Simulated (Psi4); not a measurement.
SiNH₄ClO: excited-state calculation

SiNH₄ClO, computed with TDA (PBE)/def2-TZVP, RKS (Psi4 1.11).

The geometry comes from this level: PBE0-D4/def2-TZVP.

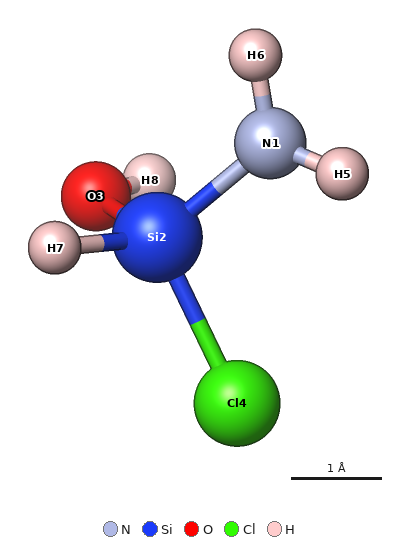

Figure 1. The structure as given in the input (ball-and-stick view, seen at a tilt; atoms are numbered from 1 in the order of the input). Bond lengths as drawn: Cl–Si 2.06 Å, H–N 1.01 Å, H–O 0.96 Å, H–Si 1.47 Å, N–Si 1.70 Å and O–Si 1.63 Å.

## Results in brief

```csv
quantity,value
outcome,converged
total energy,−881.809032 hartree
basis functions,160
HOMO,−6.49 eV
LUMO,−0.12 eV
dipole moment,2.54 D
lowest excitation,6.57 eV
hardware,"1 thread of Intel Xeon @ 2.50GHz (Skylake/Cascade Lake), 189 GiB of memory available, shared host"
wall time,2.3 min
peak memory,1.1 GiB
```

## Input file (job.inp)
```python
memory 1.6 GB

molecule mol {
  N     -0.749800     0.885600    -0.289000
  Si     0.524400    -0.226200    -0.115300
  O      0.551300    -0.861300     1.386900
  Cl     0.173100    -1.641600    -1.566900
  H     -1.217200     0.998000    -1.172700
  H     -0.806900     1.712400     0.283000
  H      1.896700     0.277200    -0.308600
  H     -0.279500    -1.201200     1.726700
  units angstrom
  symmetry c1
}

set basis def2-TZVP
set puream true
set scf_type df
set dft_radial_points 99
set dft_spherical_points 590
set save_jk true

from psi4.driver.procrouting.response.scf_response import tdscf_excitations
e_tot, wfn = energy("pbe", return_wfn=True)
states = tdscf_excitations(wfn, states=2, tda=True)
```

Launch command:
```bash
psi4 -n 1 job.inp job.out
```

## Log
```
Psi4 1.11 release

   => Loading Basis Set <=

    Name: DEF2-TZVP
    Role: ORBITAL
    Keyword: BASIS

         ---------------------------------------------------------
                                   SCF
                              RKS Reference
                        1 Threads,   1525 MiB Core
         ---------------------------------------------------------

  ==> Geometry <==

    Molecular point group: c1
    Full point group: C1

    Geometry (in Angstrom), charge = 0, multiplicity = 1:

       Center              X                  Y                   Z               Mass
    ------------   -----------------  -----------------  -----------------  -----------------
         N           -0.941938212427     1.538429326716     0.116768640075    14.003074004430
         SI           0.332261787573     0.426629326716     0.290468640075    27.976926534650
         O            0.359161787573    -0.208470673284     1.792668640075    15.994914619570
         CL          -0.019038212427    -0.988770673284    -1.161131359925    34.968852682000
         H           -1.409338212427     1.650829326716    -0.766931359925     1.007825032230
         H           -0.999038212427     2.365229326716     0.688768640075     1.007825032230
         H            1.704561787573     0.930029326716     0.097168640075     1.007825032230
         H           -0.471638212427    -0.548370673284     2.132468640075     1.007825032230

  Running in c1 symmetry.

  Rotational constants: A =      0.21839  B =      0.11444  C =      0.08350 [cm^-1]
  Rotational constants: A =   6547.11981  B =   3430.81627  C =   2503.36191 [MHz]
  Nuclear repulsion =  228.759091773363366

  Charge       = 0
  Multiplicity = 1
  Electrons    = 50
  Nalpha       = 25
  Nbeta        = 25

  ==> Algorithm <==

  SCF Algorithm Type is DF.
  DIIS enabled.
  MOM disabled.
  Fractional occupation disabled.
  Guess Type is SAD.
  Energy threshold   = 1.00e-06
  Density threshold  = 1.00e-06
  Integral threshold = 1.00e-12

  ==> Primary Basis <==

  Basis Set: DEF2-TZVP
    Blend: DEF2-TZVP
    Number of shells: 64
    Number of basis functions: 160
    Number of Cartesian functions: 180
    Spherical Harmonics?: true
    Max angular momentum: 3

  ==> DFT Potential <==

   => LibXC <=

    Version 7.1.2

   => Composite Functional: PBE <=

    PBE GGA Exchange-Correlation Functional

    Deriv               =              1
    GGA                 =           TRUE
    Meta                =          FALSE

    Exchange Hybrid     =          FALSE
    MP2 Hybrid          =          FALSE

   => Exchange Functionals <=

    1.0000     XC_GGA_X_PBE

   => Correlation Functionals <=

    1.0000     XC_GGA_C_PBE

   => LibXC Density Thresholds  <==

    XC_GGA_C_PBE:  1.00E-12
    XC_GGA_X_PBE:  1.00E-15

   => Molecular Quadrature <=

    Radial Scheme          =       TREUTLER
    Pruning Scheme         =           NONE
    Nuclear Scheme         =       TREUTLER

    Blocking Scheme        =         OCTREE
    BS radius alpha        =              1
    Pruning alpha          =              1
    Radial Points          =             99
    Spherical Points       =            590
    Total Points           =         443230
    Total Blocks           =           3176
    Max Points             =            256
    Max Functions          =            154
    Weights Tolerance      =       1.00E-15

   => Loading Basis Set <=

    Name: (DEF2-TZVP AUX)
    Role: JKFIT
    Keyword: DF_BASIS_SCF

  ==> Integral Setup <==

  DFHelper Memory: AOs need 0.096 GiB; user supplied 0.096 GiB.
  SCF_SUBTYPE=INCORE selected. In-core MEM_DF algorithm will be used.
  Using in-core AOs.

  ==> MemDFJK: Density-Fitted J/K Matrices <==

    J tasked:                   Yes
    K tasked:                    No
    wK tasked:                   No
    Memory [MiB]:                98
    Algorithm:                 Core
    Schwarz Cutoff:           1E-12
    Mask sparsity (%):       3.1172
    Fitting Condition:        1E-10

   => Auxiliary Basis Set <=

  Basis Set: (DEF2-TZVP AUX)
    Blend: DEF2-UNIVERSAL-JKFIT
    Number of shells: 150
    Number of basis functions: 482
    Number of Cartesian functions: 576
    Spherical Harmonics?: true
    Max angular momentum: 4

  Cached 50.0% of DFT collocation blocks in 0.720 [GiB].

  Minimum eigenvalue in the overlap matrix is 1.9587040746E-03.
  Reciprocal condition number of the overlap matrix is 3.1034563842E-04.
    Using symmetric orthogonalization.

  ==> Pre-Iterations <==

  SCF Guess: Superposition of Atomic Densities via on-the-fly atomic UHF (no occupation information).

   -------------------------
    Irrep   Nso     Nmo
   -------------------------
     A        160     160
   -------------------------
    Total     160     160
   -------------------------

  ==> Iterations <==

                           Total Energy        Delta E     RMS |[F,P]|

   @DF-RKS iter SAD:  -881.41575785965983   -8.81416e+02   0.00000e+00
   @DF-RKS iter   1:  -881.22298121708195    1.92777e-01   7.87091e-03 DIIS/ADIIS
   @DF-RKS iter   2:  -879.33274898267712    1.89023e+00   1.39108e-02 DIIS/ADIIS
   @DF-RKS iter   3:  -881.77737086840057   -2.44462e+00   1.70833e-03 DIIS/ADIIS
   @DF-RKS iter   4:  -881.79442296670618   -1.70521e-02   1.20112e-03 DIIS/ADIIS
   @DF-RKS iter   5:  -881.80662777658279   -1.22048e-02   4.75327e-04 DIIS/ADIIS
   @DF-RKS iter   6:  -881.80895154361133   -2.32377e-03   8.62319e-05 DIIS
   @DF-RKS iter   7:  -881.80902876417429   -7.72206e-05   1.47018e-05 DIIS
   @DF-RKS iter   8:  -881.80903099702209   -2.23285e-06   7.76555e-06 DIIS
   @DF-RKS iter   9:  -881.80903179478719   -7.97765e-07   1.25251e-06 DIIS
   @DF-RKS iter  10:  -881.80903181488088   -2.00937e-08   2.77628e-07 DIIS
  Energy and wave function converged.

  ==> Post-Iterations <==

   Electrons on quadrature grid:
      Ntotal   =   50.0000001832 ; deviation = 1.832e-07

    Orbital Energies [Eh]
    ---------------------

    Doubly Occupied:

       1A   -100.644798     2A    -65.443470     3A    -18.759506
       4A    -13.974680     5A     -9.160740     6A     -6.980683
       7A     -6.975408     8A     -6.975168     9A     -5.084262
      10A     -3.496952    11A     -3.494198    12A     -3.492398
      13A     -0.929518    14A     -0.788824    15A     -0.742955
      16A     -0.517531    17A     -0.461702    18A     -0.441020
      19A     -0.374456    20A     -0.354324    21A     -0.316829
      22A     -0.300305    23A     -0.279969    24A     -0.278939
      25A     -0.238559

    Virtual:

      26A     -0.004360    27A      0.010978    28A      0.019048
      29A      0.057683    30A      0.061360    31A      0.070895
      32A      0.093238    33A      0.150657    34A      0.159594
      35A      0.168663    36A      0.198255    37A      0.214023
      38A      0.235484    39A      0.250901    40A      0.286120
      41A      0.305235    42A      0.320946    43A      0.331950
      44A      0.349531    45A      0.357621    46A      0.388566
      47A      0.430894    48A      0.441601    49A      0.443110
      50A      0.458091    51A      0.462580    52A      0.492329
      53A      0.506692    54A      0.535567    55A      0.552237
      56A      0.558939    57A      0.584373    58A      0.611794
      59A      0.637931    60A      0.673335    61A      0.722843
      62A      0.874643    63A      0.881347    64A      0.919821
      65A      0.938585    66A      0.959955    67A      0.978709
      68A      1.007538    69A      1.054483    70A      1.055733
      71A      1.108884    72A      1.136668    73A      1.189780
      74A      1.214481    75A      1.250455    76A      1.305404
      77A      1.340915    78A      1.373198    79A      1.394087
      80A      1.470280    81A      1.496705    82A      1.540414
      83A      1.552020    84A      1.612973    85A      1.632076
      86A      1.664378    87A      1.693227    88A      1.718715
      89A      1.755362    90A      1.772410    91A      1.779248
      92A      1.807969    93A      1.833436    94A      1.864717
      95A      1.871194    96A      1.950292    97A      1.974043
      98A      1.999286    99A      2.014529   100A      2.045964
     101A      2.080827   102A      2.087350   103A      2.140588
     104A      2.153336   105A      2.163267   106A      2.186881
     107A      2.227862   108A      2.240012   109A      2.247870
     110A      2.316564   111A      2.368966   112A      2.387980
     113A      2.396694   114A      2.475486   115A      2.509411
     116A      2.549241   117A      2.595383   118A      2.675742
     119A      2.676808   120A      2.821845   121A      2.835632
     122A      2.846490   123A      3.098727   124A      3.205606
     125A      3.304094   126A      3.730133   127A      3.982684
     128A      4.052441   129A      4.184559   130A      4.215959
     131A      4.339636   132A      4.561355   133A      4.642181
     134A      4.713017   135A      4.902475   136A      4.921758
     137A      5.024686   138A      5.042196   139A      5.078905
     140A      5.121394   141A      5.179255   142A      5.304918
     143A      5.347986   144A      5.581484   145A      6.047847
     146A      6.127169   147A      6.253295   148A      6.324005
     149A      6.386726   150A      6.466629   151A      6.523380
     152A      6.813860   153A      6.888559   154A     10.560572
     155A     10.572715   156A     10.732296   157A     11.556478
     158A     24.697248   159A     31.369235   160A     43.070939

    Final Occupation by Irrep:
              A
    DOCC [    25 ]
    NA   [    25 ]
    NB   [    25 ]

  @DF-RKS Final Energy:  -881.80903181488088

   => Energetics <=

    Nuclear Repulsion Energy =            228.7590917733633660
    One-Electron Energy =               -1673.4387973183745544
    Two-Electron Energy =                 628.6954809634129333
    DFT Exchange-Correlation Energy =     -65.8248072332827547
    Empirical Dispersion Energy =           0.0000000000000000
    VV10 Nonlocal Energy =                  0.0000000000000000
    Total Energy =                       -881.8090318148808819

Computation Completed

Properties will be evaluated at   0.000000,   0.000000,   0.000000 [a0]

Properties computed using the SCF density matrix

 Multipole Moments:

 ------------------------------------------------------------------------------------
     Multipole            Electronic (a.u.)      Nuclear  (a.u.)        Total (a.u.)
 ------------------------------------------------------------------------------------

 L = 1.  Multiply by 2.5417464519 to convert [e a0] to [Debye]
 Dipole X            :          0.4018492           -1.0728176           -0.6709684
 Dipole Y            :         -4.3269010            5.0317101            0.7048092
 Dipole Z            :         -2.8674897            3.0944870            0.2269973
 Magnitude           :                                                    0.9992409

 ------------------------------------------------------------------------------------

	total time  =         61 seconds =       1.02 minutes

******************************************************************************************
**********                               WARNING                                **********
**********       The names of excited state variables changed between 1.5       **********
**********     and 1.6. For a quick solution, remove the symmetry specifier     **********
**********   from the variable name. For full details, see 'Notes on Psivars'   **********
**********                        in the documentation.                         **********
******************************************************************************************

         ---------------------------------------------------------
                         TDSCF excitation energies
         ---------------------------------------------------------

  ==> Options <==

     Residual threshold  : 1.0000e-04
     Initial guess       : denominators
     Reference           : RHF
     Solver type         : TDA (Davidson)

  ==> Requested Excitations <==

      2 singlet states with A symmetry

  ==> Seeking the lowest 2 singlet states with A symmetry

                         Generalized Davidson Solver

  ==> Options <==

    Max number of iterations        = 60
    Eigenvector tolerance           = 1.0000e-04
    Max number of expansion vectors = 400

  => Iterations <=
                           Max[D[value]]     Max[|R|]   # vectors
  DavidsonSolver iter   1:   2.59531e-01  6.19009e-02      8
  DavidsonSolver iter   2:   3.31357e-03  2.21496e-02     10
  DavidsonSolver iter   3:   4.13203e-04  6.54992e-03     12
  DavidsonSolver iter   4:   3.89509e-05  1.99772e-03     14
  DavidsonSolver iter   5:   3.52332e-06  5.14042e-04     16
  DavidsonSolver iter   6:   1.74266e-07  7.47506e-05     18      Converged

******************************************************************************************
**********                               WARNING                                **********
**********  Length-gauge rotatory strengths are **NOT** gauge-origin invariant  **********
******************************************************************************************

                                    Excitation Energy         Total Energy        Oscillator Strength             Rotatory Strength
     #   Sym: GS->ES (Trans)        au              eV              au          au (length)    au (velocity)    au (length)    au (velocity)
    ---- -------------------- --------------- --------------- --------------- --------------- --------------- --------------- ---------------
     1        A->A (1 A)       0.24128         6.56564        -881.56775       0.0406          0.0335          0.0525          0.0445
     2        A->A (1 A)       0.25733         7.00225        -881.55170       0.0209          0.0155         -0.0436         -0.0480

Contributing excitations
Only contributions with abs(coeff) > 1.00e-01 will be printed:

Excited State    1 (1 A):   0.24128 au   188.84 nm f = 0.0406
  Sums of squares: Xssq =  1.000000e+00
     25a  ->  26a     0.984955 (97.014%)
     25a  ->  28a    -0.112720 ( 1.271%)

Excited State    2 (1 A):   0.25733 au   177.06 nm f = 0.0209
  Sums of squares: Xssq =  1.000000e+00
     25a  ->  26a     0.120867 ( 1.461%)
     25a  ->  27a     0.813729 (66.215%)
     25a  ->  28a     0.553822 (30.672%)

******************************************************************************************
**********                               WARNING                                **********
**********       The names of excited state variables changed between 1.5       **********
**********     and 1.6. For a quick solution, remove the symmetry specifier     **********
**********   from the variable name. For full details, see 'Notes on Psivars'   **********
**********                        in the documentation.                         **********
******************************************************************************************

    Psi4 run time: 0:02:15.01
```

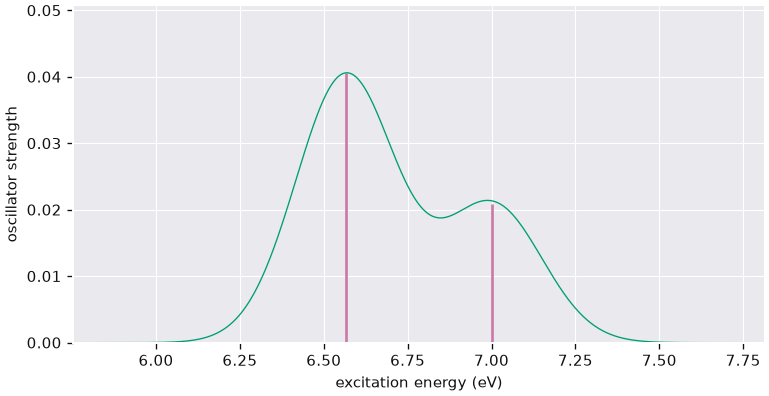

Figure 2. Computed excitations as sticks (degenerate states added up, dark ones marked on the axis), with a Gaussian envelope of 0.35 eV full width at half maximum, scaled to the tallest. Of the 2 states the lowest lies at 6.57 eV (f = 0.041); the strongest line is at 6.57 eV, or 189 nm (f = 0.041).

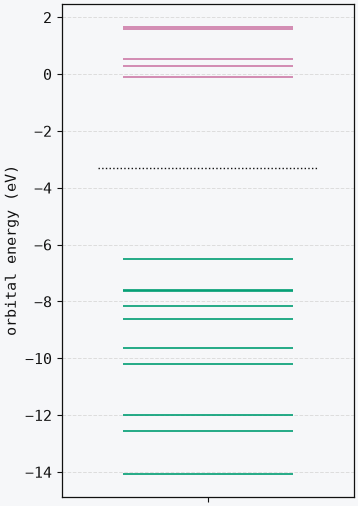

Figure 3. Orbital energies near the frontier; the dotted line parts filled from empty levels, and levels within 0.02 eV of each other stand side by side. Highest filled −6.49 eV, lowest empty −0.12 eV, 6.37 eV apart.
